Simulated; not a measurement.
# Ba3PbO (Pm-3m): phonons and vibrational spectra

How does Ba3PbO (Pm-3m) vibrate, and is this structure a minimum?

Method: DFT PBEsol, scalar-relativistic, plane waves, PAW; PAW set soft_1.

### 1. Set-up

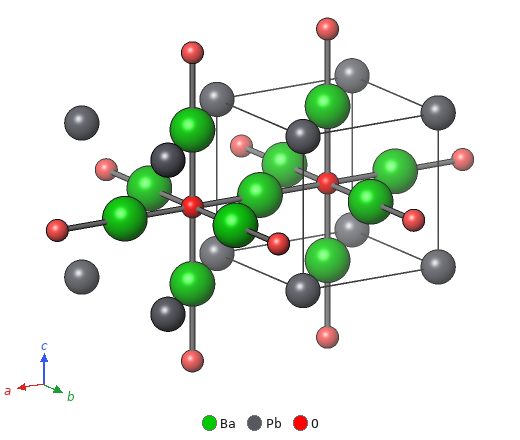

The cell as given, from a free direction (barium green, lead dark grey, oxygen red). 2×1×1 cells are drawn. Some periodic images of atoms are drawn too.

### 2. Relaxation

The cell and atoms are relaxed, since residual forces and stress would shift the frequencies.

File input.yaml:

```yaml
crystal:
  lattice:
    - [5.459, 0.0, 0.0]
    - [0.0, 5.459, 0.0]
    - [0.0, 0.0, 5.459]
  atoms:
    - { symbol: Ba, position: [0.0, 0.5, 0.5] }
    - { symbol: Ba, position: [0.5, 0.0, 0.5] }
    - { symbol: Ba, position: [0.5, 0.5, 0.0] }
    - { symbol: Pb, position: [0.0, 0.0, 0.0] }
    - { symbol: O, position: [0.5, 0.5, 0.5] }
kpoints:
  mp_grid: { grid: [8, 8, 8] }
hamiltonian:
  xc: pbesol
  pseudopotentials: { kind: paw, paw: { folder: soft_1 }, xc_functional: pbe }
scf:
  occupations: { method: gaussian, width: 0.1 }
output:
  forces: true
  stress: true
  eigenvalues: true
relax:
  adjacent_minimum: "off"
  f_tol: 0.005
  max_steps: 80
  cell: { stress_tol: 0.05 }
```

Launch:

```
> dft run input.yaml --threads 4 --pin off --max-ram 10240MiB --backend cpu --events-out ev --progress --plain --runs-dir out
```

Numbers of over 12 decimals in the logs are rounded to 6 here.

Output:

```text
Engine: dft, aarch64-unknown-linux-gnu
Pseudopotentials: kind: paw
Pseudopotential: Ba, paw, valence charge 10, recommended cutoff 420 eV (normal), soft_1/Ba.paw
Pseudopotential: Pb, paw, valence charge 14, recommended cutoff 420 eV (normal), soft_1/Pb.paw
Pseudopotential: O, paw, valence charge 6, recommended cutoff 420 eV (normal), soft_1/O.paw
Functional definition: PBEsol
  exchange = pbesol_x
  correlation = pbesol_c
Crystal: 5 atoms, lattice volume = 162.682 Å³
Basis set: ecut = 420 eV, 3191 PW (Γ), exchange–correlation on 80×80×80 points (8 copies of the dense FFT grid, shifted against one another)
Bands: 30, of which v1, the nominal top of the filled ones, is band 25 counted from 1 (24 counted from 0)
Symmetry: 48 space group operations
Space group: Pm-3m (ITA 221), of the structure as read, at distance tolerance 5.5e-5 Å
k-points: 35 of 512
Non-local potential: Ba, projectors of the file, l = 0: 3, l = 1: 2, l = 2: 2, l = 3: 2
Non-local potential: Pb, projectors of the file, l = 0: 2, l = 1: 2, l = 2: 2, l = 3: 1
Non-local potential: O, projectors of the file, l = 0: 2, l = 1: 2, l = 2: 1
PAW form: soft (Blöchl's): semilocal exchange-correlation on the pseudo side does not see the compensation charge
PAW frozen core: Ba, regenerated for the run's functional, and the local potential with it (the file was generated under x = pbe(κ = 0.804, μ = 0.219515), c = pbe(β = 0.066725))
PAW frozen core: Pb, regenerated for the run's functional, and the local potential with it (the file was generated under x = pbe(κ = 0.804, μ = 0.219515), c = pbe(β = 0.066725))
PAW frozen core: O, regenerated for the run's functional, and the local potential with it (the file was generated under x = pbe(κ = 0.804, μ = 0.219515), c = pbe(β = 0.066725))
PAW one-centre angular grid: Ba, 194 points (default); XC on 64 Gauss nodes
PAW one-centre angular grid: Pb, 590 points (default); XC on 64 Gauss nodes
PAW one-centre angular grid: O, 110 points (default); XC on 64 Gauss nodes
Initial density: superposition of atomic densities (chi_scale 0.1, normalization cell, long waves kept (reshape's long-wave potential 0.00 eV rms))
Initial wavefunctions: pseudopotential atomic-orbital guess
Functional: x = pbesol(κ = 0.804, μ = 0.123457), c = pbesol(β = 0.046)
SCF iter   1: F=—  HF=-29914.732897 eV  |F-HF|=—  |Δ(HF+E_count)|=         —  Δρ=9.70e-2  dr2=1.87e1  ethr=3.10e-3  ⟨swp⟩=8.5  Hψ=5646  notcnv=0
preconditioner: auto → Kerker (q_TF=auto, 2.241 Å⁻¹)  [metal: Δε(μ)=0.052 eV  Ē_g=11.213 eV  σ=0.100 eV  W_gap=0.28  n_scr=26 (ndim 8)  ℏωp=19.3 eV  f_vac=0.000  D(μ)=2.05/eV (n_scr^D=6)]
SCF iter   2: F=—  HF=-29911.333905 eV  |F-HF|=—  |Δ(HF+E_count)|=    3.40e0  Δρ=2.32e-2  dr2=1.70e0  ethr=3.10e-3  ⟨swp⟩=3.3  Hψ=2630  notcnv=0  defer=20
SCF iter   3: F=—  HF=-29910.996696 eV  |F-HF|=—  |Δ(HF+E_count)|=   3.37e-1  Δρ=8.24e-3  dr2=1.91e-1  ethr=3.10e-3  ⟨swp⟩=2.7  Hψ=1851  notcnv=0  defer=24
SCF iter   4: F=—  HF=-29910.967141 eV  |F-HF|=—  |Δ(HF+E_count)|=   2.96e-2  Δρ=1.98e-3  dr2=1.06e-2  ethr=3.82e-4  ⟨swp⟩=3.4  Hψ=2270  notcnv=0  defer=24
SCF iter   5: F=—  HF=-29910.966678 eV  |F-HF|=—  |Δ(HF+E_count)|=   4.63e-4  Δρ=8.43e-4  dr2=3.82e-3  ethr=2.13e-5  ⟨swp⟩=2.0  Hψ=1164  notcnv=0  defer=24
SCF iter   6: F=—  HF=-29910.966148 eV  |F-HF|=—  |Δ(HF+E_count)|=   5.30e-4  Δρ=2.60e-4  dr2=3.35e-4  ethr=7.64e-6  ⟨swp⟩=2.0  Hψ=1292  notcnv=0  defer=24
SCF iter   7: F=—  HF=-29910.966037 eV  |F-HF|=—  |Δ(HF+E_count)|=   1.11e-4  Δρ=1.40e-4  dr2=7.29e-5  ethr=6.71e-7  ⟨swp⟩=2.0  Hψ=1677  notcnv=0  defer=24
SCF iter   8: F=—  HF=-29910.966060 eV  |F-HF|=—  |Δ(HF+E_count)|=   2.26e-5  Δρ=3.50e-5  dr2=6.17e-6  ethr=1.46e-7  ⟨swp⟩=2.0  Hψ=1211  notcnv=0  defer=24
SCF iter   9: F=-29910.966058 eV  HF=-29910.966058 eV  |F-HF|=4.83e-8  |Δ(HF+E_count)|=   1.47e-6  Δρ=7.84e-6  dr2=8.69e-8  ethr=2.00e-10  ⟨swp⟩=9.5  Hψ=6149  notcnv=0
SCF 1 converged in 9 iterations: F = -29910.966058 eV  dr2 = 8.69e-8
  greatest PAW one-centre occupation: 0.976 electrons in one spin orbital (limit 2), on the Pb atom at site 3 (counted from 0), in its partial waves of l = 2
relax step   1: F+E_penalty+E_count = -29910.96605814 eV  Δ(F+E_penalty+E_count) = +0.000e0 eV  max|allowed force component| = 1.549e-29 eV/Å  Δτ_max = 0.0000 Å  P = -0.937 GPa  Ω = 162.682 Å³  (9 SCF iters, dr2 threshold 1.00e-7 eV, accepted)
Crystal: 5 atoms, lattice volume = 157.140 Å³
Basis set: ecut = 420 eV, 3071 PW (Γ), exchange–correlation on 80×80×80 points (8 copies of the dense FFT grid, shifted against one another)
Initial density: handed on by an earlier stage of this run
Initial wavefunctions: those handed on with the density
iter 1 solved again at ethr=1.07e-5 eV; its pass at ethr=3.10e-3 eV (dr2=5.37e-3 eV) is discarded
SCF iter   1: F=—  HF=-29910.980349 eV  |F-HF|=—  |Δ(HF+E_count)|=         —  Δρ=1.29e-3  dr2=6.14e-3  ethr=1.07e-5  ⟨swp⟩=2.2  Hψ=6419  notcnv=0
preconditioner: auto → Kerker (q_TF=auto, 2.254 Å⁻¹)  [metal: Δε(μ)=0.102 eV  Ē_g=12.337 eV  σ=0.100 eV  W_gap=0.49  n_scr=26 (ndim 8)  ℏωp=19.6 eV  f_vac=0.000  D(μ)=0.67/eV (n_scr^D=0)]
SCF iter   2: F=—  HF=-29910.979052 eV  |F-HF|=—  |Δ(HF+E_count)|=   1.30e-3  Δρ=7.26e-4  dr2=1.89e-3  ethr=1.07e-5  ⟨swp⟩=2.0  Hψ=1283  notcnv=0
SCF iter   3: F=—  HF=-29910.978530 eV  |F-HF|=—  |Δ(HF+E_count)|=   5.23e-4  Δρ=1.34e-4  dr2=5.03e-5  ethr=3.77e-6  ⟨swp⟩=2.0  Hψ=1289  notcnv=0
SCF iter   4: F=—  HF=-29910.978562 eV  |F-HF|=—  |Δ(HF+E_count)|=   3.23e-5  Δρ=1.02e-4  dr2=1.15e-5  ethr=1.01e-7  ⟨swp⟩=2.0  Hψ=1817  notcnv=0
SCF iter   5: F=—  HF=-29910.978560 eV  |F-HF|=—  |Δ(HF+E_count)|=   1.88e-6  Δρ=2.07e-5  dr2=1.65e-6  ethr=2.29e-8  ⟨swp⟩=2.0  Hψ=1715  notcnv=0
SCF iter   6: F=-29910.978560 eV  HF=-29910.978560 eV  |F-HF|=8.97e-8  |Δ(HF+E_count)|=   1.74e-7  Δρ=5.80e-6  dr2=1.66e-7  ethr=1.00e-9  ⟨swp⟩=5.6  Hψ=4428  notcnv=0
SCF 2 converged in 6 iterations: F = -29910.978560 eV  dr2 = 1.66e-7
relax step   2: F+E_penalty+E_count = -29910.97855964 eV  Δ(F+E_penalty+E_count) = -1.250e-2 eV  max|allowed force component| = 5.404e-30 eV/Å  Δτ_max = 0.0000 Å  P = +0.405 GPa  Ω = 157.140 Å³  energy of the carried Pulay correction = +2.608e-3 eV  (6 SCF iters, dr2 threshold 5.00e-7 eV, accepted)
Crystal: 5 atoms, lattice volume = 158.772 Å³
iter 1 solved again at ethr=5.61e-7 eV; its pass at ethr=3.10e-3 eV (dr2=2.80e-4 eV) is discarded
SCF iter   1: F=—  HF=-29910.979884 eV  |F-HF|=—  |Δ(HF+E_count)|=         —  Δρ=3.93e-4  dr2=5.78e-4  ethr=5.61e-7  ⟨swp⟩=3.0  Hψ=5727  notcnv=0
eigensolver tolerance schedule calibrated: the retry pair's looser diagonalisation under-reported the residual by θ = 0.52 (0.14/decade); ethr = c·dr2/N_el runs at the constant in force after the calibration composes with the one it found (an armed cap, an earlier calibration), c = 5.3e-2
preconditioner: auto → Kerker (q_TF=auto, 2.250 Å⁻¹)  [metal: Δε(μ)=0.104 eV  Ē_g=12.373 eV  σ=0.100 eV  W_gap=0.45  n_scr=26 (ndim 8)  ℏωp=19.5 eV  f_vac=0.000  D(μ)=0.54/eV (n_scr^D=0)]
SCF iter   2: F=—  HF=-29910.979762 eV  |F-HF|=—  |Δ(HF+E_count)|=   1.22e-4  Δρ=2.19e-4  dr2=1.79e-4  ethr=5.61e-7  ⟨swp⟩=2.0  Hψ=1765  notcnv=0
SCF iter   3: F=—  HF=-29910.979749 eV  |F-HF|=—  |Δ(HF+E_count)|=   1.36e-5  Δρ=5.49e-5  dr2=6.54e-6  ethr=1.89e-7  ⟨swp⟩=2.4  Hψ=1811  notcnv=0
SCF iter   4: F=—  HF=-29910.979748 eV  |F-HF|=—  |Δ(HF+E_count)|=   7.28e-7  Δρ=4.02e-5  dr2=1.82e-6  ethr=6.90e-9  ⟨swp⟩=2.0  Hψ=1817  notcnv=0
SCF iter   5: F=-29910.979748 eV  HF=-29910.979748 eV  |F-HF|=4.79e-8  |Δ(HF+E_count)|=   3.26e-7  Δρ=5.95e-6  dr2=1.26e-7  ethr=4.33e-10  ⟨swp⟩=3.9  Hψ=4391  notcnv=0
SCF 3 converged in 5 iterations: F = -29910.979748 eV  dr2 = 1.26e-7
relax step   3: F+E_penalty+E_count = -29910.97974756 eV  Δ(F+E_penalty+E_count) = -1.188e-3 eV  max|allowed force component| = 6.442e-30 eV/Å  Δτ_max = 0.0000 Å  P = -0.016 GPa  Ω = 158.772 Å³  energy of the carried Pulay correction = +1.830e-3 eV  (5 SCF iters, dr2 threshold 4.10e-7 eV, accepted)
Initial wavefunctions: pseudopotential atomic-orbital guess (no wavefunctions were taken with the density)
iter 1 solved again at ethr=2.61e-7 eV; its pass at ethr=3.10e-3 eV (dr2=1.30e-4 eV) is discarded
SCF iter   1: F=—  HF=-29910.978072 eV  |F-HF|=—  |Δ(HF+E_count)|=         —  Δρ=5.87e-5  dr2=8.85e-7  ethr=2.61e-7  ⟨swp⟩=3.6  Hψ=8795  notcnv=0
preconditioner: auto → Kerker (q_TF=auto, 2.250 Å⁻¹)  [metal: Δε(μ)=0.104 eV  Ē_g=12.362 eV  σ=0.100 eV  W_gap=0.46  n_scr=26 (ndim 8)  ℏωp=19.5 eV  f_vac=0.000  D(μ)=0.56/eV (n_scr^D=0)]
SCF iter   2: F=—  HF=-29910.978110 eV  |F-HF|=—  |Δ(HF+E_count)|=   3.77e-5  Δρ=2.92e-5  dr2=2.99e-7  ethr=1.77e-9  ⟨swp⟩=2.0  Hψ=1840  notcnv=0
SCF iter   3: F=—  HF=-29910.978110 eV  |F-HF|=—  |Δ(HF+E_count)|=   2.64e-7  Δρ=1.19e-5  dr2=6.29e-8  ethr=5.97e-10  ⟨swp⟩=2.0  Hψ=1635  notcnv=0
SCF iter   4: F=—  HF=-29910.978110 eV  |F-HF|=—  |Δ(HF+E_count)|=   4.02e-8  Δρ=1.29e-6  dr2=8.33e-9  ethr=1.26e-10  ⟨swp⟩=2.0  Hψ=1715  notcnv=0
SCF iter   5: F=—  HF=-29910.978110 eV  |F-HF|=—  |Δ(HF+E_count)|=   1.60e-9  Δρ=6.06e-7  dr2=1.94e-9  ethr=1.67e-11  ⟨swp⟩=1.1  Hψ=1054  notcnv=0
SCF iter   6: F=—  HF=-29910.978110 eV  |F-HF|=—  |Δ(HF+E_count)|=  5.13e-10  Δρ=1.40e-7  dr2=6.15e-11  ethr=3.87e-12  ⟨swp⟩=3.0  Hψ=1845  notcnv=0
SCF iter   7: F=-29910.978110 eV  HF=-29910.978110 eV  |F-HF|=1.46e-11  |Δ(HF+E_count)|=  1.46e-11  Δρ=4.34e-8  dr2=4.68e-12  ethr=1.00e-12  ⟨swp⟩=5.0  Hψ=3313  notcnv=0
SCF 4 converged in 7 iterations: F = -29910.978110 eV  dr2 = 4.68e-12
relax step   4: F+E_penalty+E_count = -29910.97811020 eV  Δ(F+E_penalty+E_count) = +1.637e-3 eV  max|allowed force component| = 3.629e-30 eV/Å  Δτ_max = 0.0000 Å  P = -0.030 GPa  Ω = 158.772 Å³  stress off target by 3.04e-2 GPa  SCF on the basis re-selected at this cell (its energy is not comparable with the rows above)  (7 SCF iters)
basis re-selected at this cell: Δ(F+E_penalty+E_count) = +1.637e-3 eV, ΔP = -0.015 GPa vs the last step (what re-selecting the basis moved, of the pressure what is left beyond the Pulay correction that the steps carried, after the strain that the cell walked since its last selection, with what the two solves' SCF thresholds leave and, on support functions, any second-order correction that the steps lacked; it is no m [...]
SCF converged after 7 iterations
Free energy (F): -29910.978110 eV
Harris-Foulkes:  -29910.978110 eV  (|F-HF|=1.46e-11)
Internal energy: -29910.975296 eV  (E = F + TS)
E sigma→0 (E₀):  -29910.976703 eV
Entropy (-TS):   -0.002814 eV (-0.563 meV/atom)
Fermi energy:    9.694547 eV
--- Per-component energies (eV) ---
  E_band       = -159.657375
  E_kinetic    = 943.316665
  E_local      = -2420.967107  (includes V_loc(G=0)·N_el)
  E_nonlocal   = 644.467790
  E_hartree    = 868.377597
  E_xc         = -864.343601
  E_vxc        = -613.751111  (∫ρ·V_xc dr)
  E_paw        = -25734.995729  (= ΣΔE_a)
  E_vpaw       = -449.479590  (= ΣTr[D̂ρ^β])
  E_aug_tail   = 0.000731  (compensation charges beyond the density's cutoff)
  E_ewald      = -3347.383413
  E_core_change = 0.551771  (= ΣΔE_core)
  E_smearing   = -0.002814  (= −TS)
  E_closure    = -0.000000  (closes the sum)
  Σ components = -29910.978110   (vs F -29910.978110, Δ=0.00e0)
--- Forces (eV/Å), atoms counted from 1 ---
  atom   1  Ba     0.00000000     0.00000000     0.00000000
  atom   2  Ba     0.00000000     0.00000000     0.00000000
  atom   3  Ba     0.00000000     0.00000000    -0.00000000
  atom   4  Pb    -0.00000000    -0.00000000     0.00000000
  atom   5  O      0.00000000     0.00000000     0.00000000
  max |Σ_I F_I| component: 1.08e-29 eV/Å
--- Stress (GPa, compression-positive) ---
       -0.030360       0.000000       0.000000
        0.000000      -0.030360       0.000000
        0.000000       0.000000      -0.030360
  P = ⅓ Tr σ = -0.0304 GPa (-0.304 kbar)
--- Band table (eV; the first three rows and the last of 35) ---
  k-point 0: bands = [... 21 lower, 6.9708, 9.5430, 9.5430, 9.8044, 9.8044, 9.8044, 10.2655, 10.2655, ... 1 higher]
  k-point 1: bands = [... 21 lower, 6.9545, 9.0740, 9.6425, 9.6425, 9.6851, 9.8463, 10.1776, 10.5019, ... 1 higher]
  k-point 2: bands = [... 21 lower, 6.9188, 8.2935, 9.3838, 9.3838, 9.9600, 10.0877, 10.5195, 11.0363, ... 1 higher]
  k-point 34: bands = [... 21 lower, 5.3032, 9.6350, 9.6350, 9.6350, 10.6889, 10.6889, 10.6889, 11.9309, ... 1 higher]
--- Relaxed structure (3 steps of the walk, 3 accepted, 1 SCFs on fresh bases) ---
  F+E_penalty+E_count = -29910.97811020 eV   max|allowed force component| = 3.629e-30 eV/Å   (the final SCF, on the basis selected at the relaxed cell)
  cell:  # Å, volume = 158.7724 Å³
    - [5.414916, 0, 0]
    - [0, 5.414916, 0]
    - [0, 0, 5.414916]
  atoms:
    - { symbol: Ba, position: [0, 0.5, 0.5] }
    - { symbol: Ba, position: [0.5, 0, 0.5] }
    - { symbol: Ba, position: [0.5, 0.5, 0] }
    - { symbol: Pb, position: [0, 0, 0] }
    - { symbol: O, position: [0.5, 0.5, 0.5] }
```

Run time: 13 s. Hardware: 4 threads of Arm Neoverse V1, shared host; peak memory 0.57 GiB; 51 s of CPU time.

Relaxation path:

```tsv
step	energy less that of the first step (eV)	largest force component (eV/Å)	pressure (GPa)	volume (Å³)
1	0.0000	0.0000	-0.94	162.68
2	-0.0125	0.0000	0.41	157.14
3	-0.0137	0.0000	-0.02	158.77
4*	-0.0121	0.0000	-0.03	158.77
```

Relaxation steps marked * repeat the geometry before them on a plane-wave basis chosen anew for their cell, so energy and pressure can jump there.

Forces are held to the 48 operations that the run works with; a distortion that breaks them can't arise in this run.

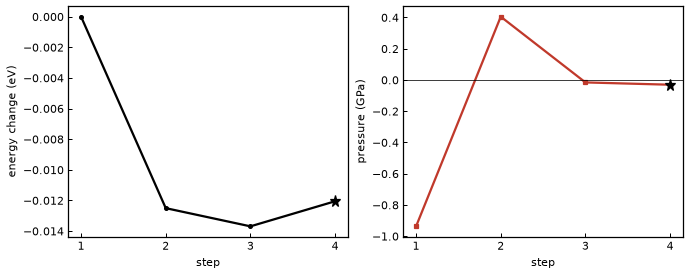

Energy and pressure along the relaxation. Stars mark steps on a basis chosen anew.

```tsv
conventional cell, symmetrised	before	after	change
a (Å)	5.459	5.415	-0.8 %
b (Å)	5.459	5.415	-0.8 %
c (Å)	5.459	5.415	-0.8 %
volume (Å³/atom)	32.54	31.75	-2.4 %
```

The relaxed structure:

```xyz
5
Lattice="5.4149 0.0000 0.0000 0.0000 5.4149 0.0000 0.0000 0.0000 5.4149" Properties=species:S:1:pos:R:3 pbc="T T T"
Ba    0.0000    2.7075    2.7075
Ba    2.7075    0.0000    2.7075
Ba    2.7075    2.7075    0.0000
Pb    0.0000    0.0000    0.0000
O     2.7075    2.7075    2.7075
```

Numbers from this step:

```
pressure          : -0.03036 GPa
volume per atom   : 31.75 Å³
gap on the k-mesh : 0 eV
```

In this step the volume went from 32.54 to 31.75 Å³/atom.

### 3. Relaxing to small forces for the phonons

Phonons need a cell at rest on their own settings, so the relaxation is repeated with tight tolerances on forces and stress on the k mesh and occupations of the first response run.

input.yaml, the sections that differ from step 2:

```yaml
crystal:
  lattice:
    - [5.4149158585, 0.0, 0.0]
    - [0.0, 5.4149158585, 0.0]
    - [0.0, 0.0, 5.4149158585]
  atoms:
    - { symbol: Ba, position: [0.0, 0.5, 0.5] }
    - { symbol: Ba, position: [0.5, 0.0, 0.5] }
    - { symbol: Ba, position: [0.5, 0.5, 0.0] }
    - { symbol: Pb, position: [0.0, 0.0, 0.0] }
    - { symbol: O, position: [0.5, 0.5, 0.5] }
scf:
  occupations: { method: methfessel_paxton, width: 0.2 }
relax:
  adjacent_minimum: "off"
  f_tol: 0.001
  max_steps: 60
  cell: { stress_tol: 0.01 }
# kpoints, hamiltonian, output: as in step 2
```

Output:

```text
[...]
Crystal: 5 atoms, lattice volume = 158.772 Å³
Basis set: ecut = 420 eV, 3071 PW (Γ), exchange–correlation on 80×80×80 points (8 copies of the dense FFT grid, shifted against one another)
Bands: 30, of which v1, the nominal top of the filled ones, is band 25 counted from 1 (24 counted from 0)
Symmetry: 48 space group operations
[...]
k-points: 35 of 512
[...]
--- Relaxed structure (3 steps of the walk, 3 accepted, 1 SCFs on fresh bases) ---
[...]
cell:  # Å, volume = 158.6667 Å³
    - [5.413714, 0, 0]
    - [0, 5.413714, 0]
    - [0, 0, 5.413714]
  atoms:
    - { symbol: Ba, position: [0, 0.5, 0.5] }
    - { symbol: Ba, position: [0.5, 0, 0.5] }
    - { symbol: Ba, position: [0.5, 0.5, 0] }
    - { symbol: Pb, position: [0, 0, 0] }
    - { symbol: O, position: [0.5, 0.5, 0.5] }
[key lines of the parts left out:]
SCF converged after 6 iterations
Free energy (F): -29910.976206 eV
Fermi energy:    9.695484 eV
P = ⅓ Tr σ = -0.0005 GPa (-0.005 kbar)
```

Elapsed: 12 s, on 4 threads; peak memory 0.57 GiB.

Little changed from the start: no atom moved by 0.005 Å and no cell edge by 0.1 %.

This step gave:

```
pressure        : -4.91e-4 GPa
volume per atom : 31.73 Å³
```

The forces vanish by symmetry and the pressure is 0.000 GPa, within the tolerances set. The cell now holds 31.73 Å³/atom.

(Part 1 of 2 ends here.)

[Logs are printed without paths, hosts, clocks, repeated set-up lines and the standing remarks that a program may print on its own settings, such as how far it seeks lower states.]

[Hosts, paths, dates, database ids (printed as entryN), source tags and the programs' standing remarks are cut or masked in the printed files.]
